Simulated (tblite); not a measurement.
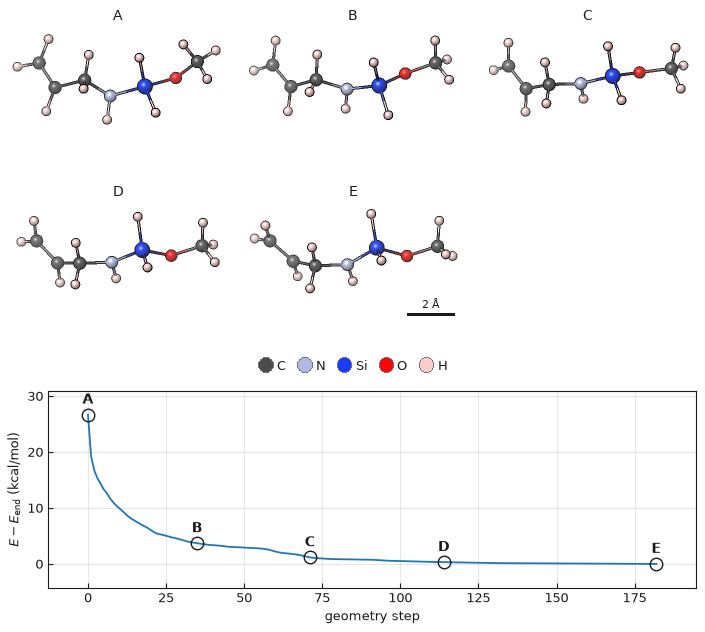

Frames of a relaxation of C4H11NOSi, marked on the history of the run. A ball-and-stick model, seen at a tilt.

The calculation used tblite 0.8.0, GFN2-xTB geometry optimisation, gas phase. 

What happens along the run?

Over 182 geometry steps the energy falls by 26.7 kcal/mol. The largest move after the best rigid fit is that of an H atom, 1.50 Å. By element the largest moves are H 1.50 Å, Si 0.69 Å, N 0.46 Å, C 0.46 Å, O 0.45 Å. Some distances before and after: O–Si 1.735 → 1.624 Å, N–Si 1.808 → 1.703 Å, C–H 1.120 → 1.093 Å, C–C 1.344 → 1.319 Å. Among the angles between lasting bonds that change: Si–O–C 104.8° → 125.6°, C–N–Si 105.4° → 123.6°, Si–N–H 108.2° → 119.5°. From step 0 to 35: an H atom moves most (0.77 Å), energy −23.0 kcal/mol. From step 35 to 71: an H atom moves most (0.70 Å), energy −2.52 kcal/mol. From step 71 to 114: an H atom moves most (0.50 Å), energy −0.85 kcal/mol. From step 114 to 182: an H atom moves most (0.58 Å), energy −0.32 kcal/mol.

```tsv
step	E − E(0), kcal/mol
0	0.00
1	-7.43
2	-9.93
3	-11.32
4	-12.34
5	-13.31
6	-14.00
7	-14.91
8	-15.62
9	-16.21
10	-16.71
19	-20.21
28	-22.07
37	-23.14
46	-23.64
55	-23.90
64	-24.80
73	-25.63
82	-25.84
91	-25.93
101	-26.16
110	-26.31
119	-26.40
128	-26.50
137	-26.55
146	-26.57
155	-26.60
164	-26.64
173	-26.66
182	-26.68
```

Cost: the GFN2-xTB geometry optimisation behind this (18 atoms in its input) took 2 s of wall time on one thread of Arm Neoverse N1, with a peak memory of 0.18 GiB. The host was shared with other jobs, which can slow a run.
